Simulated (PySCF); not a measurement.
# Run report: CH11NO2Si3, excited-state calculation

The run: excited-state calculation of CH11NO2Si3, SMILES NC[SiH2]O[SiH2]O[SiH3]. Method and program: TDDFT HCTH407/def2-SVPD, vertical, gas phase, core orbitals frozen in the response (PySCF 2.14.0).

The run did not end well. The geometry comes from this level: GFN2-xTB.

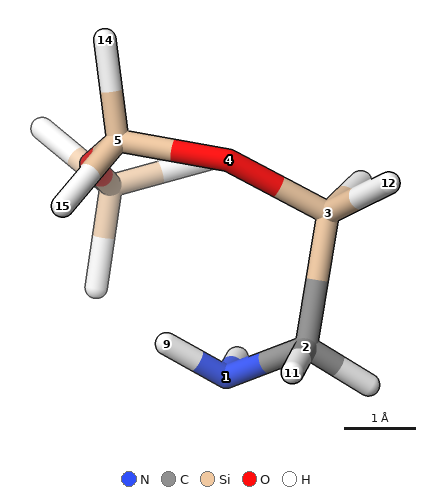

Figure 1. The structure as given in the input (stick view, seen at a tilt; atoms are numbered from 1 in the order of the input). Bond lengths as drawn: C–H 1.09 Å, C–N 1.46 Å, C–Si 1.92 Å, H–N 1.02 Å, H–Si 1.45 to 1.47 Å and O–Si 1.62 Å.

### Input file
```
{"job": {"kind": "uv", "xc": "HCTH407", "basis": "def2-SVPD", "nstates": 6, "ntriplets": 2, "tda": false, "max_iter": 3, "scf": {"max_cycle": 54}}, "charge": 0, "multiplicity": 1}
N     -1.408976     1.442023    -0.058148
C     -2.263873     0.315562    -0.440363
Si    -1.320685    -1.248675    -1.024569
O     -0.167911    -1.586821     0.069003
Si     1.096683    -1.196610     0.997778
O      1.919129     0.035130     0.349794
Si     2.365869     1.068039    -0.814989
H     -0.841031     1.731234    -0.848965
H     -0.768244     1.150268     0.673924
H     -2.942045     0.676575    -1.217303
H     -2.887397     0.087053     0.428898
H     -2.155816    -2.444943    -1.027472
H     -0.654115    -0.983016    -2.302740
H      1.953565    -2.369932     1.000130
H      0.596742    -0.704547     2.274181
H      3.821270     1.131245    -0.717839
H      1.924029     0.558089    -2.114687
H      1.724046     2.345643    -0.503050
```

The first line tells a small driver script what to run in PySCF; the rest is the geometry in Å.

Hardware: 1 CPU thread, shared host.

Run as:
```bash
OMP_NUM_THREADS=1 python <driver script> task.json out
```

### What the program printed
```
final grid: 139488 points
cycle   1  E = -1117.8440689016  dE =  6.573e-01  |g| = 1.234e+00  |ddm| = 9.686e+00
cycle   2  E = -1116.5138944544  dE =  1.330e+00  |g| = 2.751e+00  |ddm| = 7.704e+00
cycle   3  E = -1118.1327301732  dE = -1.619e+00  |g| = 2.071e-01  |ddm| = 5.435e+00
cycle   4  E = -1118.1394841029  dE = -6.754e-03  |g| = 1.542e-01  |ddm| = 1.178e+00
cycle   5  E = -1118.1452156281  dE = -5.732e-03  |g| = 4.025e-02  |ddm| = 6.595e-01
cycle   6  E = -1118.1456380202  dE = -4.224e-04  |g| = 9.750e-03  |ddm| = 1.716e-01
cycle   7  E = -1118.1456579395  dE = -1.992e-05  |g| = 3.489e-03  |ddm| = 3.500e-02
cycle   8  E = -1118.1456605511  dE = -2.612e-06  |g| = 9.139e-04  |ddm| = 6.776e-03
cycle   9  E = -1118.1456606871  dE = -1.361e-07  |g| = 5.021e-04  |ddm| = 2.076e-03
cycle  10  E = -1118.1456607396  dE = -5.253e-08  |g| = 6.854e-05  |ddm| = 1.220e-03
cycle  11  E = -1118.1456607407  dE = -1.052e-09  |g| = 2.434e-05  |ddm| = 2.876e-04
cycle  12  E = -1118.1456607409  dE = -1.846e-10  |g| = 2.312e-06  |ddm| = 6.633e-05
converged SCF energy = -1118.1456607409

Static polarisability (au): isotropic 105.267, principal 96.548 106.508 112.746

Singlet excitations
state   eV       nm        f      main configurations
  1   4.4402    279.2   0.01499   H->L 0.99
  2   4.8299    256.7   0.00991   H->L+1 0.99
  3   5.0765    244.2   0.00244   H->L+2 0.99
  4   5.2936    234.2   0.00029   H->L+3 0.98
  5   5.4947    225.6   0.00659   H->L+4 0.99
  6   5.6216    220.5   0.00646   H->L+5 0.99

Triplet excitations (Tamm-Dancoff, eV): 4.3477 4.7712
```

### Outcome

| quantity | value |
| --- | --- |
| outcome | not converged |
| total energy | −1118.145661 hartree |
| HOMO | −5.48 eV |
| LUMO | −1.09 eV |
| dipole moment | 0.73 D |
| mean polarisability | 105.27 a.u. |
| lowest singlet excitation | 4.44 eV |
| wall time | 57 s |
| peak memory | 0.72 GiB |

### Diagnosis

Some settings of this run were drawn to be unusual or wrong. The run did not converge. At least one of its steps failed, so the values that rest on that step are not results. Checks after the run noted: response equations did not converge.

Hardware used: one thread of Arm Neoverse V2. The machine was shared with other jobs.
